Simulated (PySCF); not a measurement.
**C3H3ClN2 (SMILES Clc1c[nH]cn1): density, localisation and related maps**

```yaml
atoms:
  - { symbol: Cl, position_ang: [2.7105, -0.4892, 0.7863] }
  - { symbol: C, position_ang: [1.1437, -0.4472, 0.1635] }
  - { symbol: C, position_ang: [0.4798, 0.6492, -0.3394] }
  - { symbol: N, position_ang: [-0.7937, 0.1944, -0.4426] }
  - { symbol: C, position_ang: [-0.8216, -1.0965, -0.0832] }
  - { symbol: N, position_ang: [0.3533, -1.5326, 0.2906] }
  - { symbol: H, position_ang: [0.7185, 1.6948, -0.4986] }
  - { symbol: H, position_ang: [-1.6921, 0.6655, -0.5159] }
  - { symbol: H, position_ang: [-1.7078, -1.7023, -0.0268] }
```

Geometry: GFN2-xTB, MD frame at 250 fs, 200 K.

All numbers below come from PBE0/pcSseg-1, SCF density, gas phase, non-relativistic in PySCF.

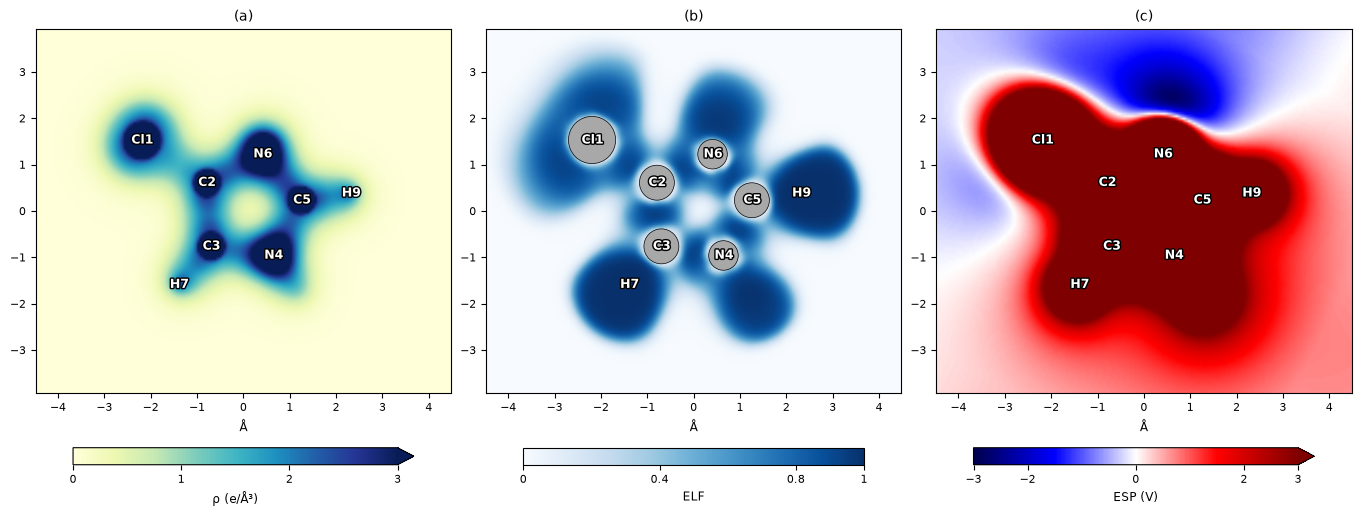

Figure 1. (a) total electron density; (b) ELF; (c) electrostatic potential on the plane of atoms C3, C2 and N6. Grey discs cover the atomic cores in the ELF map.

Interpret the plot.

Answer.
- The section cuts through Cl, C, N and H sites.
- C–N (1.31 Å): ρ is about 2.6 e/Å³ halfway; the ELF peaks at about 0.90 between the atoms: localised, covalent bonding.
- C–C (1.38 Å): ρ is about 2.1 e/Å³ halfway; the ELF peaks at about 0.95 between the atoms; a covalent bond.
- C–Cl (1.69 Å): ρ is about 1.6 e/Å³ halfway; the ELF peaks at about 0.90 between the atoms; a covalent bond.
- C–N (1.35 Å): the density is about 2.4 e/Å³ at the midpoint; the ELF peaks at about 0.90 between the atoms, as expected for a covalent bond.
- C–H (1.07 Å): the density is about 2.1 e/Å³ at the midpoint; the ELF climbs to about 1 towards the hydrogen, as it does in any bond to H: an ordinary covalent bond to hydrogen.
- The ELF also peaks beside Cl1 and N6, away from the bonds: lone-pair regions.
- In this plane, outside the dense part of the molecule, the potential is most negative (−2.8 V) near N6.

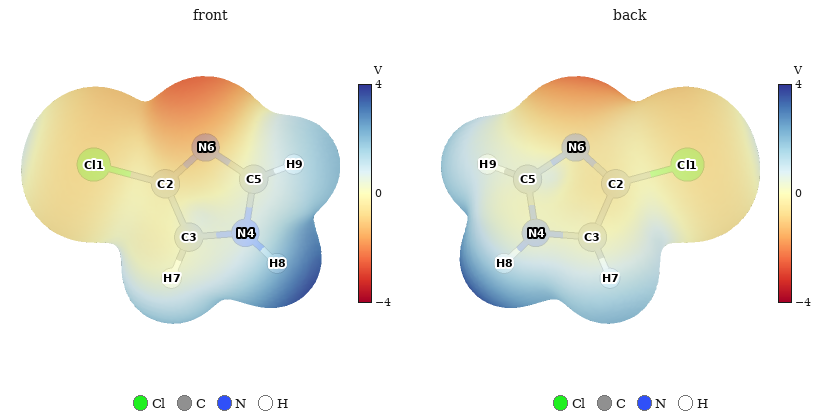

Figure 2. The molecular electrostatic potential painted on the density surface at 0.004 e/bohr³, seen from the front and from behind; the colour scale runs from red (negative) to blue (positive).

Describe the electrostatic potential map.

Answer. The most negative region (about −2.3 V, or −53 kcal/mol for a unit charge) lies over N6, the most positive (about +3.6 V, or +83 kcal/mol for a unit charge) over H8. Cl1 shows a σ-hole: about +0.6 V, or +14 kcal/mol for a unit charge at the tip opposite its bond, against about −0.7 V, or −16 kcal/mol for a unit charge on its flanks. N6 is a likely acceptor of a hydrogen bond.

How polar is the molecule by this calculation?

Answer. Its dipole moment is 4.98 D.

Cost: the PBE0/pcSseg-1 NMR shielding run behind this (9 atoms in its input) took 10 s of wall time on one thread of Intel Xeon Platinum 8581C, with a peak memory of 0.56 GiB. The host was shared with other jobs, which can slow a run.
